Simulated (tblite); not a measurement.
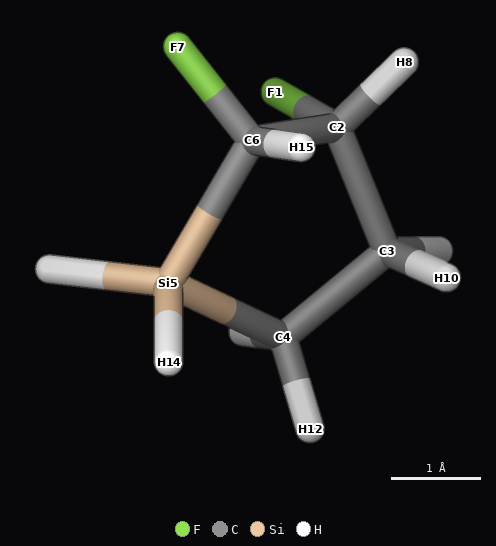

**Figure 1.** The input geometry (stick view, seen at a tilt; atoms are numbered from 1 in the order of the input).

Geometry relaxation, with input and output: C4H8F2Si (part 1 of 2)

The run: geometry relaxation of C4H8F2Si. Method and program: GFN2-xTB geometry optimisation, gas phase (tblite 0.8.0).

It belongs to a series of runs on one base structure; here: constitutional isomer.

Input file:
```
{"job": {"kind": "relax", "xc": "GFN2-xTB", "basis": "xTB"}, "charge": 0, "multiplicity": 1}
F     -1.645600     0.350000     1.162500
C     -1.238100     0.406600    -0.142200
C     -0.716100    -0.999200    -0.513000
C      0.553200    -1.261200     0.300400
Si     1.435200     0.440300     0.446300
C     -0.054400     1.373200    -0.266200
F     -0.282800     2.535300     0.396900
H     -2.077600     0.723900    -0.738300
H     -1.470500    -1.767400    -0.302400
H     -0.500900    -1.030000    -1.584600
H      0.291000    -1.603900     1.317200
H      1.188200    -2.021200    -0.165700
H      1.772200     0.752600     1.862800
H      2.611300     0.489400    -0.480900
H      0.130400     1.619600    -1.314800
```

The first line tells a small driver script what to run in tblite; the rest is the geometry in Å.

Machine: 1 CPU thread, shared host.

Launched with:
```bash
OMP_NUM_THREADS=1 python <driver script> task.json out
```

Log:
```
step      E/eV     max force
  0    -648.39770    1.327
  1    -648.45687    0.772
  2    -648.48304    0.247
  3    -648.48945    0.199
  4    -648.49491    0.180
  5    -648.49909    0.169
  6    -648.50259    0.141
  7    -648.50502    0.113
  8    -648.50667    0.089
  9    -648.50760    0.060
 10    -648.50808    0.049
 11    -648.50844    0.046
 12    -648.50884    0.056
 13    -648.50928    0.055
 14    -648.50967    0.048
 15    -648.50999    0.044
 16    -648.51029    0.046
 17    -648.51057    0.044
 18    -648.51081    0.039
 19    -648.51100    0.038
 20    -648.51121    0.037
 21    -648.51150    0.053
 22    -648.51187    0.052
 23    -648.51222    0.043
 24    -648.51251    0.042
 25    -648.51280    0.050
 26    -648.51315    0.049
 27    -648.51350    0.044
 28    -648.51373    0.032
 29    -648.51386    0.026
 30    -648.51396    0.030
 31    -648.51408    0.028
 32    -648.51420    0.026
 33    -648.51430    0.027
 34    -648.51437    0.026
 35    -648.51446    0.024
 36    -648.51455    0.022
 37    -648.51462    0.020
 38    -648.51468    0.022
 39    -648.51472    0.024
 40    -648.51479    0.026
 41    -648.51488    0.024
 42    -648.51500    0.023
 43    -648.51512    0.032
 44    -648.51524    0.035
 45    -648.51539    0.033
 46    -648.51556    0.039
 47    -648.51571    0.031
 48    -648.51581    0.023
 49    -648.51587    0.019
 50    -648.51596    0.028
 51    -648.51608    0.040
 52    -648.51621    0.037
 53    -648.51630    0.019
 54    -648.51637    0.019
 55    -648.51642    0.019
 56    -648.51648    0.024
 57    -648.51652    0.017
 58    -648.51656    0.018
 59    -648.51660    0.017
 60    -648.51665    0.020
 61    -648.51669    0.021
 62    -648.51673    0.013
 63    -648.51675    0.011
 64    -648.51677    0.012
 65    -648.51679    0.011
 66    -648.51680    0.008
```

Trajectory as extended XYZ (Å, eV, eV/Å), 15 of the 67 frames kept, from step=0 to step=66:
```
15
Properties=species:S:1:pos:R:3:forces:R:3 step=0 energy=-648.39770
F    -1.6456    0.3500    1.1625   -0.1730   0.1550   0.2890
C    -1.2381    0.4066   -0.1422    0.8210  -0.6500  -0.1780
C    -0.7161   -0.9992   -0.5130   -0.1390   0.0450  -0.0720
C     0.5532   -1.2612    0.3004    0.3290   0.1540   0.3520
Si    1.4352    0.4403    0.4463    0.9740  -0.7890   0.4360
C    -0.0544    1.3732   -0.2662    0.2090  -0.4750  -0.0980
F    -0.2828    2.5353    0.3969   -0.3520   0.7800   0.1550
H    -2.0776    0.7239   -0.7383   -0.5670   0.1010  -0.2200
H    -1.4705   -1.7674   -0.3024    0.0090   0.2640  -0.0220
H    -0.5009   -1.0300   -1.5846   -0.0040   0.0840   0.0830
H     0.2910   -1.6039    1.3172    0.0490  -0.0120  -0.5120
H     1.1882   -2.0212   -0.1657   -0.2910   0.0470   0.1500
H     1.7722    0.7526    1.8628   -0.1540   0.0490  -0.5770
H     2.6113    0.4894   -0.4809   -0.4240   0.1250   0.3480
H     0.1304    1.6196   -1.3148   -0.2880   0.1220  -0.1320
15
Properties=species:S:1:pos:R:3:forces:R:3 step=5 energy=-648.49909
F    -1.6495    0.3615    1.1633    0.0040   0.0170   0.0810
C    -1.2163    0.3964   -0.1459    0.0900  -0.0400   0.0150
C    -0.7050   -0.9963   -0.5120   -0.0660   0.0570  -0.0320
C     0.5652   -1.2613    0.3036   -0.0130  -0.1260   0.0240
Si    1.4733    0.3955    0.4629   -0.0730   0.1140  -0.0270
C    -0.0303    1.3645   -0.2565   -0.1130  -0.0310  -0.0660
F    -0.3078    2.5542    0.3819   -0.0160   0.0560   0.0200
H    -2.0874    0.7138   -0.7343    0.0590  -0.0160  -0.0120
H    -1.4724   -1.7445   -0.3007    0.0060   0.0650   0.0050
H    -0.4962   -1.0215   -1.5819    0.0400   0.0400  -0.0060
H     0.2871   -1.6174    1.2939   -0.0450  -0.0780   0.0230
H     1.1675   -2.0360   -0.1575   -0.0030  -0.1620  -0.0480
H     1.7676    0.7676    1.8365    0.0270   0.0800   0.0440
H     2.5976    0.5044   -0.4622    0.0970   0.0530  -0.0190
H     0.1021    1.6269   -1.3132    0.0070  -0.0300  -0.0040
15
Properties=species:S:1:pos:R:3:forces:R:3 step=9 energy=-648.50760
F    -1.6457    0.3667    1.1708    0.0420  -0.0250   0.0120
C    -1.2091    0.3955   -0.1395   -0.0420   0.0150   0.0140
C    -0.7012   -0.9920   -0.5127    0.0230  -0.0300   0.0280
C     0.5676   -1.2781    0.3031    0.0160   0.0280   0.0030
Si    1.4712    0.3964    0.4617    0.0050  -0.0250  -0.0010
C    -0.0348    1.3662   -0.2577    0.0240   0.0250   0.0050
F    -0.3177    2.5604    0.3749    0.0220  -0.0130   0.0020
H    -2.0778    0.7059   -0.7323   -0.0230   0.0110  -0.0080
H    -1.4759   -1.7288   -0.3002   -0.0290  -0.0370  -0.0370
H    -0.4878   -1.0109   -1.5824    0.0020   0.0270   0.0180
H     0.2778   -1.6370    1.2913    0.0110  -0.0170  -0.0150
H     1.1572   -2.0668   -0.1615   -0.0390   0.0160   0.0090
H     1.7703    0.7875    1.8344   -0.0150   0.0270  -0.0380
H     2.6080    0.5193   -0.4570   -0.0200   0.0210   0.0400
H     0.0936    1.6238   -1.3148    0.0230  -0.0220  -0.0310
15
Properties=species:S:1:pos:R:3:forces:R:3 step=14 energy=-648.50967
F    -1.6342    0.3625    1.1770   -0.0060   0.0230   0.0160
C    -1.2106    0.3964   -0.1365    0.0100  -0.0330   0.0020
C    -0.7032   -0.9926   -0.5095   -0.0140   0.0030  -0.0340
C     0.5657   -1.2798    0.3044   -0.0240  -0.0210   0.0040
Si    1.4683    0.3934    0.4611    0.0090   0.0020   0.0130
C    -0.0332    1.3653   -0.2604   -0.0210  -0.0360  -0.0140
F    -0.3119    2.5595    0.3720    0.0200   0.0100  -0.0160
H    -2.0810    0.7062   -0.7291   -0.0070   0.0050   0.0470
H    -1.4799   -1.7335   -0.3114    0.0150   0.0130  -0.0070
H    -0.4842   -1.0007   -1.5772    0.0090   0.0020  -0.0320
H     0.2791   -1.6460    1.2899   -0.0070   0.0110   0.0290
H     1.1473   -2.0715   -0.1626    0.0190   0.0090  -0.0230
H     1.7666    0.8023    1.8262   -0.0150   0.0160   0.0210
H     2.6091    0.5298   -0.4464    0.0150  -0.0010  -0.0070
H     0.0976    1.6165   -1.3196   -0.0020  -0.0020   0.0010
15
Properties=species:S:1:pos:R:3:forces:R:3 step=19 energy=-648.51100
F    -1.6254    0.3635    1.1853    0.0170  -0.0170   0.0040
C    -1.2117    0.3935   -0.1322    0.0070   0.0220   0.0050
C    -0.7048   -0.9932   -0.5136    0.0020   0.0160   0.0120
C     0.5613   -1.2834    0.3055    0.0150   0.0130  -0.0150
Si    1.4678    0.3899    0.4637   -0.0070   0.0170  -0.0010
C    -0.0328    1.3585   -0.2646    0.0110   0.0130   0.0000
F    -0.3016    2.5581    0.3632   -0.0040   0.0020  -0.0100
H    -2.0878    0.7079   -0.7128   -0.0070  -0.0030   0.0090
H    -1.4807   -1.7363   -0.3235    0.0050   0.0010  -0.0080
H    -0.4796   -0.9926   -1.5815   -0.0060  -0.0010   0.0200
H     0.2774   -1.6489    1.2934   -0.0140   0.0030  -0.0350
H     1.1445   -2.0704   -0.1679    0.0120  -0.0090   0.0140
H     1.7578    0.8172    1.8259   -0.0180  -0.0100   0.0100
H     2.6125    0.5358   -0.4391    0.0000  -0.0210   0.0050
H     0.0988    1.6083   -1.3238   -0.0140  -0.0260  -0.0090
15
Properties=species:S:1:pos:R:3:forces:R:3 step=24 energy=-648.51251
F    -1.6057    0.3581    1.2003    0.0280  -0.0150   0.0110
C    -1.2107    0.3949   -0.1230   -0.0010  -0.0190   0.0050
C    -0.7038   -0.9886   -0.5169    0.0040  -0.0110  -0.0170
C     0.5629   -1.2823    0.3001   -0.0170  -0.0010   0.0080
Si    1.4666    0.3924    0.4680   -0.0100  -0.0150  -0.0050
C    -0.0311    1.3554   -0.2707   -0.0160   0.0050   0.0020
F    -0.2912    2.5623    0.3455   -0.0140   0.0270  -0.0290
H    -2.0983    0.7096   -0.6863    0.0230   0.0010  -0.0090
H    -1.4783   -1.7362   -0.3395    0.0050   0.0030   0.0290
H    -0.4766   -0.9817   -1.5830   -0.0030   0.0290  -0.0290
H     0.2676   -1.6500    1.2826    0.0190  -0.0060   0.0230
H     1.1483   -2.0713   -0.1687   -0.0110   0.0220  -0.0010
H     1.7359    0.8289    1.8325   -0.0110  -0.0220  -0.0080
H     2.6176    0.5304   -0.4279    0.0010  -0.0100   0.0140
H     0.0925    1.5860   -1.3351    0.0020   0.0120   0.0040
15
Properties=species:S:1:pos:R:3:forces:R:3 step=28 energy=-648.51373
F    -1.5818    0.3481    1.2145    0.0010  -0.0040  -0.0020
C    -1.2085    0.3934   -0.1147    0.0000   0.0200   0.0000
C    -0.7031   -0.9856   -0.5226    0.0100  -0.0050   0.0170
C     0.5601   -1.2813    0.2974    0.0250  -0.0030   0.0120
Si    1.4619    0.3927    0.4700    0.0030   0.0050   0.0030
C    -0.0327    1.3549   -0.2755    0.0230   0.0140  -0.0070
F    -0.2881    2.5725    0.3226   -0.0240  -0.0110  -0.0180
H    -2.1008    0.7106   -0.6673   -0.0200   0.0030   0.0080
H    -1.4745   -1.7354   -0.3448   -0.0190  -0.0070  -0.0110
H    -0.4760   -0.9658   -1.5894   -0.0090  -0.0060   0.0060
H     0.2647   -1.6521    1.2788    0.0020   0.0000   0.0130
H     1.1497   -2.0671   -0.1695   -0.0020  -0.0060  -0.0250
H     1.7150    0.8304    1.8364    0.0010  -0.0170   0.0070
H     2.6220    0.5220   -0.4149   -0.0020   0.0030   0.0110
H     0.0876    1.5707   -1.3429    0.0100   0.0120  -0.0120
15
Properties=species:S:1:pos:R:3:forces:R:3 step=33 energy=-648.51430
F    -1.5707    0.3449    1.2196    0.0080   0.0250   0.0050
C    -1.2066    0.3945   -0.1124   -0.0070  -0.0080   0.0020
C    -0.7027   -0.9847   -0.5216   -0.0050  -0.0050  -0.0070
C     0.5617   -1.2823    0.2975   -0.0110   0.0080  -0.0140
Si    1.4604    0.3940    0.4721   -0.0030  -0.0050   0.0030
C    -0.0314    1.3564   -0.2806   -0.0130  -0.0040   0.0010
F    -0.2936    2.5764    0.3083    0.0000   0.0030   0.0000
H    -2.1050    0.7116   -0.6560    0.0040  -0.0010   0.0000
H    -1.4757   -1.7347   -0.3493   -0.0030   0.0030   0.0120
H    -0.4777   -0.9615   -1.5884    0.0110  -0.0110  -0.0050
H     0.2663   -1.6536    1.2794    0.0160  -0.0080  -0.0180
H     1.1495   -2.0664   -0.1758   -0.0070   0.0090   0.0090
H     1.7068    0.8258    1.8413    0.0010  -0.0070   0.0080
H     2.6248    0.5200   -0.4068    0.0040   0.0110   0.0050
H     0.0895    1.5676   -1.3494    0.0060  -0.0080   0.0010
15
Properties=species:S:1:pos:R:3:forces:R:3 step=38 energy=-648.51468
F    -1.5603    0.3504    1.2245    0.0000  -0.0010  -0.0060
C    -1.2066    0.3948   -0.1108    0.0050   0.0040  -0.0050
C    -0.7047   -0.9847   -0.5220   -0.0020   0.0050   0.0050
C     0.5612   -1.2811    0.2941    0.0040  -0.0090   0.0030
Si    1.4582    0.3952    0.4746   -0.0010   0.0030   0.0010
C    -0.0324    1.3564   -0.2843    0.0050  -0.0030   0.0000
F    -0.2981    2.5793    0.2973    0.0100   0.0010   0.0000
H    -2.1084    0.7119   -0.6481    0.0000   0.0010  -0.0070
H    -1.4782   -1.7340   -0.3488    0.0050   0.0020   0.0080
H    -0.4767   -0.9628   -1.5887   -0.0180   0.0000   0.0040
H     0.2719   -1.6573    1.2753   -0.0100  -0.0040   0.0060
H     1.1485   -2.0640   -0.1803    0.0140   0.0010  -0.0170
H     1.7012    0.8190    1.8474   -0.0050  -0.0030  -0.0020
H     2.6273    0.5227   -0.3984   -0.0040   0.0120   0.0070
H     0.0928    1.5622   -1.3537   -0.0040  -0.0100   0.0020
```

The GFN2-xTB geometry optimisation behind this (15 atoms in its input) needed 0.64 s of wall time on one thread of Arm Neoverse N1, with a peak memory of 0.18 GiB. The machine was shared, so the time is rough.
